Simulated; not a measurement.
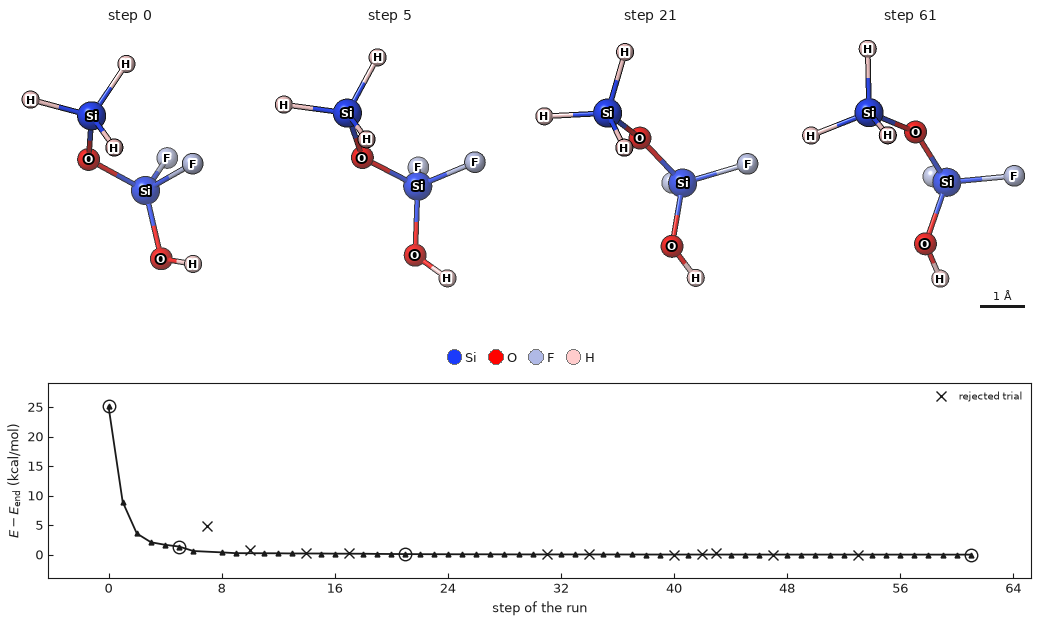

Frames of a relaxation of Si$_{2}$H$_{4}$O$_{2}$F$_{2}$, marked on the history of the run. Style: ball-and-stick. Shown from a free direction.

These are results of RKS PBE0-D4/def2-TZVP, not measurements. Set-up: force threshold 0.005 eV/Å; at most 200 steps.

Q: What happens along the run?

A: After 50 accepted moves (61 points after the start) the energy has fallen by 25.1 kcal/mol. Largest force component: 4 eV/Å at the start, 0.0046 eV/Å at the end. The line search rejected the trial steps at points 7, 10, 14, 17, 31, 34, 40, 42 and more of the run, counted from 0. The forces were under the threshold at step 38 (counted from 0), but the run went on from there. The atom that moves furthest after the best rigid fit is an O atom (1.29 Å). Largest moves by element: O 1.29 Å, F 1.24 Å, H 1.05 Å, Si 0.57 Å. Near-neighbour distances that change, for instance: O–Si 1.671 → 1.593 Å, F–Si 1.636 → 1.578 Å, O–Si 1.680 → 1.644 Å, O–Si 1.644 → 1.615 Å. Among the angles between lasting bonds that change: Si–O–Si 125.1° → 148.8°, O–Si–F 94.9° → 110.0°, F–Si–O 96.8° → 111.1°. Among other motions, groups turn about O–Si by about 125°. The run took about 40 s of wall time on a shared GPU. From step 0 to 5: an F atom moves most (0.56 Å), energy −23.7 kcal/mol. From step 5 to 21: an O atom moves most (0.62 Å), energy −1.27 kcal/mol. From step 21 to 61: an H atom moves most (0.51 Å), energy −0.09 kcal/mol.

```json
{"step": "0", "E − E(0), kcal/mol": "0.00", "largest force component, eV/Å": "3.9810", "note": ""}
{"step": "1", "E − E(0), kcal/mol": "-16.16", "largest force component, eV/Å": "1.5571", "note": ""}
{"step": "2", "E − E(0), kcal/mol": "-21.51", "largest force component, eV/Å": "0.6926", "note": ""}
{"step": "3", "E − E(0), kcal/mol": "-22.99", "largest force component, eV/Å": "0.6533", "note": ""}
{"step": "4", "E − E(0), kcal/mol": "-23.42", "largest force component, eV/Å": "0.7178", "note": ""}
{"step": "5", "E − E(0), kcal/mol": "-23.73", "largest force component, eV/Å": "0.2961", "note": ""}
{"step": "6", "E − E(0), kcal/mol": "-24.48", "largest force component, eV/Å": "0.1007", "note": ""}
{"step": "7", "E − E(0), kcal/mol": "-20.24", "largest force component, eV/Å": "2.5602", "note": "rejected"}
{"step": "8", "E − E(0), kcal/mol": "-24.71", "largest force component, eV/Å": "0.2043", "note": ""}
{"step": "9", "E − E(0), kcal/mol": "-24.84", "largest force component, eV/Å": "0.0220", "note": ""}
{"step": "10", "E − E(0), kcal/mol": "-24.31", "largest force component, eV/Å": "0.9440", "note": "rejected"}
{"step": "13", "E − E(0), kcal/mol": "-24.89", "largest force component, eV/Å": "0.0104", "note": ""}
{"step": "15", "E − E(0), kcal/mol": "-24.90", "largest force component, eV/Å": "0.0080", "note": ""}
{"step": "18", "E − E(0), kcal/mol": "-24.94", "largest force component, eV/Å": "0.1126", "note": ""}
{"step": "21", "E − E(0), kcal/mol": "-25.00", "largest force component, eV/Å": "0.0760", "note": ""}
{"step": "23", "E − E(0), kcal/mol": "-25.02", "largest force component, eV/Å": "0.0202", "note": ""}
{"step": "26", "E − E(0), kcal/mol": "-25.03", "largest force component, eV/Å": "0.0252", "note": ""}
{"step": "29", "E − E(0), kcal/mol": "-25.05", "largest force component, eV/Å": "0.0274", "note": ""}
{"step": "31", "E − E(0), kcal/mol": "-25.05", "largest force component, eV/Å": "0.0463", "note": "rejected"}
{"step": "34", "E − E(0), kcal/mol": "-25.00", "largest force component, eV/Å": "0.2287", "note": "rejected"}
{"step": "37", "E − E(0), kcal/mol": "-25.07", "largest force component, eV/Å": "0.0415", "note": ""}
{"step": "40", "E − E(0), kcal/mol": "-25.07", "largest force component, eV/Å": "0.0540", "note": "rejected"}
{"step": "42", "E − E(0), kcal/mol": "-25.02", "largest force component, eV/Å": "0.1308", "note": "rejected"}
{"step": "45", "E − E(0), kcal/mol": "-25.08", "largest force component, eV/Å": "0.0172", "note": ""}
{"step": "48", "E − E(0), kcal/mol": "-25.08", "largest force component, eV/Å": "0.0173", "note": ""}
{"step": "50", "E − E(0), kcal/mol": "-25.08", "largest force component, eV/Å": "0.0044", "note": ""}
{"step": "53", "E − E(0), kcal/mol": "-25.08", "largest force component, eV/Å": "0.0429", "note": "rejected"}
{"step": "56", "E − E(0), kcal/mol": "-25.09", "largest force component, eV/Å": "0.0199", "note": ""}
{"step": "58", "E − E(0), kcal/mol": "-25.09", "largest force component, eV/Å": "0.0059", "note": ""}
{"step": "61", "E − E(0), kcal/mol": "-25.09", "largest force component, eV/Å": "0.0046", "note": ""}
```

Hardware: one NVIDIA H100 GPU, with 4 threads of AMD EPYC 7R13. The host and GPU were shared with other jobs. The program was a development build.
